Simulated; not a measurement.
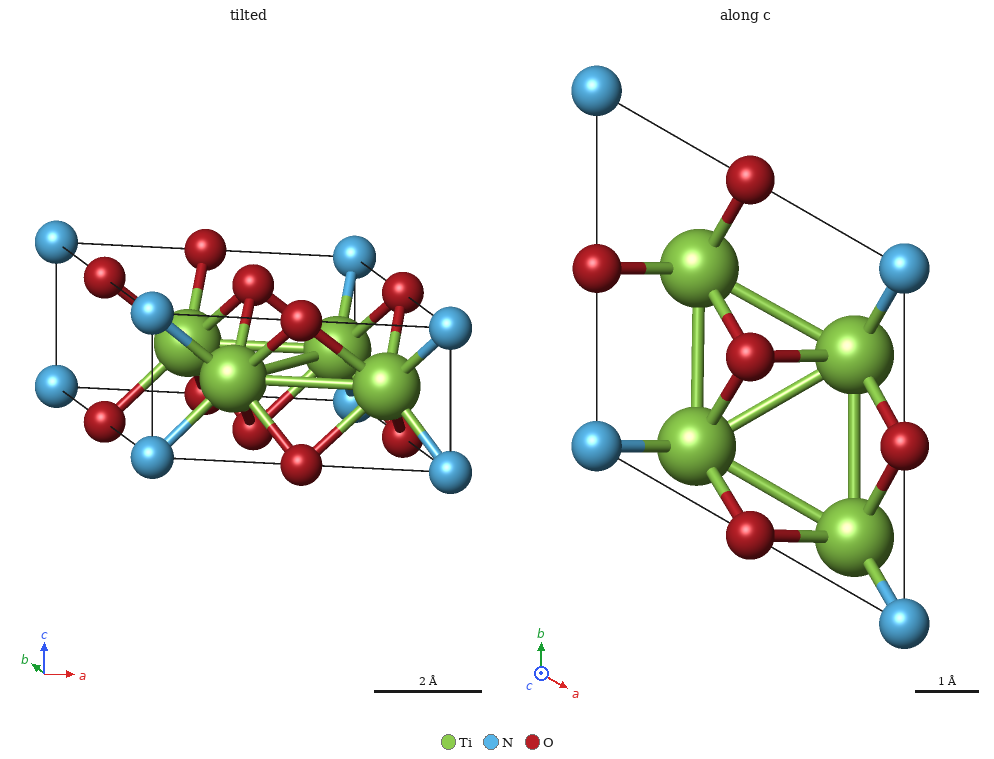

The figure gives a ball-and-stick picture of the atoms, viewed slightly off an axis and along the c axis. The conventional unit cell is drawn as a box.

Ti4NO3, space group P-6m2 (No. 187), a = 5.700 Å, b = 5.700 Å, c = 2.785 Å, α = 90.00°, β = 90.00°, γ = 120.00°. The model was built from a structure type filled with these elements by a generator (whether the compound takes this form wasn't checked). Earlier steps of the study may have refined or changed the cell and positions. An electronic-structure calculation with the program was run on it.

This one geometry was computed with an electronic-structure code (DFT, plane waves, PAW) at three levels of theory: PBEsol, PBE+U (U_eff = 4.00 eV on Ti d) and PBE.

### Which level gives the highest pressure at this volume, and what does that say about its equilibrium volume?

Highest: PBE+U (U_eff = 4.00 eV on Ti d) (6.6 GPa), which points to the largest equilibrium volume. Lowest, with the smallest volume: PBEsol (-8.8 GPa). Levels within 0.5 GPa of each other can't be told apart.

### How does the band gap change with the level of theory?

All levels give a metal.

### Collect the results in a table.

| level | cutoff (eV) | k-mesh of the run's cell | gap (eV) | pressure (GPa) |
| --- | --- | --- | --- | --- |
| PBEsol | 420 | 12×12×14 | metal | -8.8 |
| PBE+U (U_eff = 4.00 eV on Ti d) | 420 | 12×12×14 | metal | 6.6 |
| PBE | 420 | 12×12×14 | metal | 0.0 |

Gaps are taken on the k-mesh, the band path or extra points of each run.

Wall-clock times with 8 atoms in the input: PBEsol single point, 7.3 min; PBE single point, 7.3 min; PBE+U single point, 8 min. They ran on one thread of Intel Xeon at 2.5 GHz (Skylake/Cascade Lake). Launch command: `dft run input.yaml --threads 1 --pin off --max-ram 2560MiB --backend cpu --events-out ev --progress --plain --runs-dir out`. Each time covers all that its run computed. The hosts were shared, so the times are rough. The program was a development build.
